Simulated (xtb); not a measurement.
**Frequency calculation, with input and output: CH8SSi3 (part 1 of 2)**

- system: CH8SSi3, SMILES S[SiH]1C[SiH2][SiH2]1
- method: GFN2-xTB (xtb 6.7.1)

The geometry was optimised with GFN2-xTB.

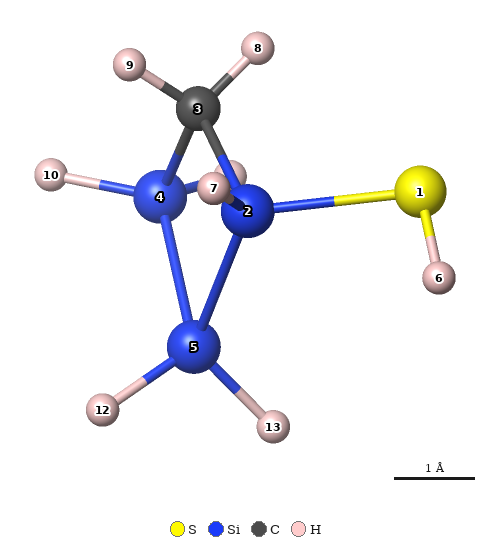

The structure as given in the input (ball-and-stick view, seen at a tilt; atoms are numbered from 1 in the order of the input).

Key numbers:

```json
{"quantity": "outcome", "value": "converged"}
{"quantity": "electrons treated", "value": "30"}
{"quantity": "total energy", "value": "−14.621533 hartree"}
{"quantity": "dispersion energy", "value": "−0.011377 hartree"}
{"quantity": "basis functions", "value": "52"}
{"quantity": "HOMO", "value": "−9.53 eV"}
{"quantity": "LUMO", "value": "−6.05 eV"}
{"quantity": "zero-point energy", "value": "0.075790 hartree"}
{"quantity": "dipole moment", "value": "3.25 D"}
{"quantity": "wavenumbers, lowest and highest", "value": "46 and 3000 cm⁻¹"}
{"quantity": "hardware", "value": "1 thread of Intel Xeon @ 2.50GHz (Skylake/Cascade Lake), 189 GiB of memory available, shared host"}
{"quantity": "wall time", "value": "3.3 s"}
{"quantity": "peak memory", "value": "0.071 GiB"}
```

Input (mol.xyz):
```
13
CH8SSi3
S      0.618271    -2.447527    -1.199870
Si     1.101827    -0.543139    -0.260332
C      0.027005     0.771951    -1.168559
Si    -1.322980     1.212109     0.143553
Si    -0.158130    -0.133306     1.675989
H      1.249656    -3.201602    -0.314289
H      2.543015    -0.403512    -0.495137
H     -0.392320     0.405907    -2.104237
H      0.621293     1.645190    -1.435208
H     -1.405811     2.661003     0.365714
H     -2.656675     0.784591    -0.289995
H      0.590241     0.522560     2.756491
H     -0.815394    -1.274225     2.325871
```

File detailed.inp:
```
$symmetry
   desy=0.3
$end
```

Launched with:
```bash
xtb mol.xyz -I detailed.inp --uhf 0 --hess > out.txt 2> xtb.err
```

What the program printed:
```
* xtb version 6.7.1
   ID    Z sym.   atoms
    1   16 S      1
    2   14 Si     2, 4, 5
    3    6 C      3
    4    1 H      6-13

           -------------------------------------------------
          |                Calculation Setup                |
           -------------------------------------------------

          program call               : xtb mol.xyz -I detailed.inp --uhf 0 --hess
          coordinate file            : mol.xyz
          omp threads                :                     1

           -------------------------------------------------
          |                 G F N 2 - x T B                 |
           -------------------------------------------------

      * Hamiltonian:
        H0-scaling (s, p, d)           1.850000    2.230000    2.230000
        zeta-weighting                 0.500000
      * Dispersion:
        s8                             2.700000
        a1                             0.520000
        a2                             5.000000
        s9                             5.000000
      * Repulsion:
        kExp                           1.500000    1.000000
        rExp                           1.000000
      * Coulomb:
        alpha                          2.000000
        third order                    shell-resolved
        anisotropic                    true
        a3                             3.000000
        a5                             4.000000
        cn-shift                       1.200000
        cn-exp                         4.000000
        max-rad                        5.000000

          ...................................................
          :                      SETUP                      :
          :.................................................:
          :  # basis functions                  52          :
          :  # atomic orbitals                  48          :
          :  # shells                           22          :
          :  # electrons                        30          :
          :  max. iterations                   250          :
          :  Hamiltonian                  GFN2-xTB          :
          :  restarted?                      false          :
          :  GBSA solvation                  false          :
          :  PC potential                    false          :
          :  electronic temp.          300.0000000     K    :
          :  accuracy                    1.0000000          :
          :  -> integral cutoff          0.2500000E+02      :
          :  -> integral neglect         0.1000000E-07      :
          :  -> SCF convergence          0.1000000E-05 Eh   :
          :  -> wf. convergence          0.1000000E-03 e    :
          :  Broyden damping             0.4000000          :
          :  net charge                          0          :
          :  unpaired electrons                  0          :
          ...................................................

 iter      E             dE          RMSdq      gap      omega  full diag
   1    -14.6035335 -0.146035E+02  0.776E+00    3.67       0.0  T
   2    -14.7288363 -0.125303E+00  0.286E+00    3.36       1.0  T
   3    -14.7278634  0.972933E-03  0.271E+00    3.49       1.0  T
   4    -14.7462601 -0.183967E-01  0.135E+00    3.48       1.0  T
   5    -14.7466616 -0.401515E-03  0.606E-01    3.51       1.0  T
   6    -14.7468079 -0.146245E-03  0.468E-01    3.50       1.0  T
   7    -14.7470017 -0.193812E-03  0.131E-01    3.49       1.0  T
   8    -14.7470123 -0.106254E-04  0.536E-02    3.48       1.0  T
   9    -14.7470177 -0.542107E-05  0.297E-02    3.49       1.0  T
  10    -14.7470188 -0.104500E-05  0.206E-02    3.49       1.3  T
  11    -14.7470192 -0.433470E-06  0.776E-03    3.49       3.6  T
  12    -14.7470194 -0.171540E-06  0.370E-03    3.49       7.5  T
  13    -14.7470194 -0.223691E-07  0.137E-03    3.49      20.2  T
  14    -14.7470194 -0.165985E-08  0.384E-04    3.49      72.3  T
  15    -14.7470194 -0.797904E-10  0.157E-04    3.49     176.2  T

   *** convergence criteria satisfied after 15 iterations ***

         #    Occupation            Energy/Eh            Energy/eV
      -------------------------------------------------------------
         1        2.0000           -0.7913021             -21.5324
       ...           ...                  ...                  ...
         9        2.0000           -0.4354688             -11.8497
        10        2.0000           -0.4279075             -11.6440
        11        2.0000           -0.4098037             -11.1513
        12        2.0000           -0.3906378             -10.6298
        13        2.0000           -0.3775620             -10.2740
        14        2.0000           -0.3687195             -10.0334
        15        2.0000           -0.3503180              -9.5326 (HOMO)
        16                         -0.2222374              -6.0474 (LUMO)
        17                         -0.2197177              -5.9788
        18                         -0.2137198              -5.8156
        19                         -0.1867024              -5.0804
        20                         -0.1724562              -4.6928
       ...                                ...                  ...
        48                          1.0181897              27.7064
      -------------------------------------------------------------
                  HL-Gap            0.1280806 Eh            3.4853 eV
             Fermi-level           -0.2862777 Eh           -7.7900 eV

 SCC (total)                   0 d,  0 h,  0 min,  0.140 sec
 SCC setup                      ...        0 min,  0.000 sec (  0.112%)
 Dispersion                     ...        0 min,  0.000 sec (  0.086%)
 classical contributions        ...        0 min,  0.000 sec (  0.027%)
 integral evaluation            ...        0 min,  0.019 sec ( 13.619%)
 iterations                     ...        0 min,  0.075 sec ( 53.475%)
 molecular gradient             ...        0 min,  0.045 sec ( 32.477%)
 printout                       ...        0 min,  0.000 sec (  0.181%)

         :::::::::::::::::::::::::::::::::::::::::::::::::::::
         ::                     SUMMARY                     ::
         :::::::::::::::::::::::::::::::::::::::::::::::::::::
         :: total energy             -14.621533368056 Eh    ::
         :: gradient norm              0.000074420061 Eh/a0 ::
         :: HOMO-LUMO gap              3.485250021630 eV    ::
         ::.................................................::
         :: SCC energy               -14.746986683476 Eh    ::
         :: -> isotropic ES            0.038249753530 Eh    ::
         :: -> anisotropic ES         -0.001709085755 Eh    ::
         :: -> anisotropic XC          0.004563877451 Eh    ::
         :: -> dispersion             -0.011377072790 Eh    ::
         :: repulsion energy           0.125453315420 Eh    ::
         :: add. restraining           0.000000000000 Eh    ::
         :: total charge               0.000000000000 e     ::
         :::::::::::::::::::::::::::::::::::::::::::::::::::::

           -------------------------------------------------
          |                Numerical Hessian                |
           -------------------------------------------------
step length          :   0.00500
SCC accuracy         :   0.30000
Hessian scale factor :   1.00000
frozen atoms in %    :   0.00000    0
RMS gradient         :   0.00007
estimated CPU  time      0.03 min

writing file <hessian>.

 projected vibrational frequencies (cm⁻¹)
eigval :       -0.00    -0.00    -0.00     0.00     0.00     0.00
eigval :       46.09   102.63   127.57   153.50   296.90   308.71
eigval :      359.77   384.65   410.90   438.04   463.88   482.68
eigval :      504.08   576.19   618.50   626.02   663.63   678.35
eigval :      701.04   734.62   797.26   816.36   965.78  1113.10
eigval :     1468.94  2174.55  2184.95  2191.40  2202.15  2220.79
eigval :     2471.81  2982.55  3000.40
           -------------------------------------------------
          |                Property Printout                |
           -------------------------------------------------

    * Orbital Energies and Occupations

         #    Occupation            Energy/Eh            Energy/eV
      -------------------------------------------------------------
         1        2.0000           -0.7913017             -21.5324
       ...           ...                  ...                  ...
         3        2.0000           -0.6646412             -18.0858
         4        2.0000           -0.6324120             -17.2088
         5        2.0000           -0.5382038             -14.6453
         6        2.0000           -0.4799356             -13.0597
         7        2.0000           -0.4638088             -12.6209
         8        2.0000           -0.4405015             -11.9867
         9        2.0000           -0.4354686             -11.8497
        10        2.0000           -0.4279077             -11.6440
        11        2.0000           -0.4098035             -11.1513
        12        2.0000           -0.3906378             -10.6298
        13        2.0000           -0.3775618             -10.2740
        14        2.0000           -0.3687193             -10.0334
        15        2.0000           -0.3503178              -9.5326 (HOMO)
        16                         -0.2222371              -6.0474 (LUMO)
        17                         -0.2197174              -5.9788
        18                         -0.2137195              -5.8156
        19                         -0.1867021              -5.0804
        20                         -0.1724564              -4.6928
        21                         -0.1643192              -4.4714
        22                         -0.1505936              -4.0979
        23                         -0.1431401              -3.8950
        24                         -0.1184551              -3.2233
        25                         -0.1114033              -3.0314
        26                         -0.1009344              -2.7466
       ...                                ...                  ...
        48                          1.0181901              27.7064
      -------------------------------------------------------------
                  HL-Gap            0.1280807 Eh            3.4853 eV
             Fermi-level           -0.2862774 Eh           -7.7900 eV
```
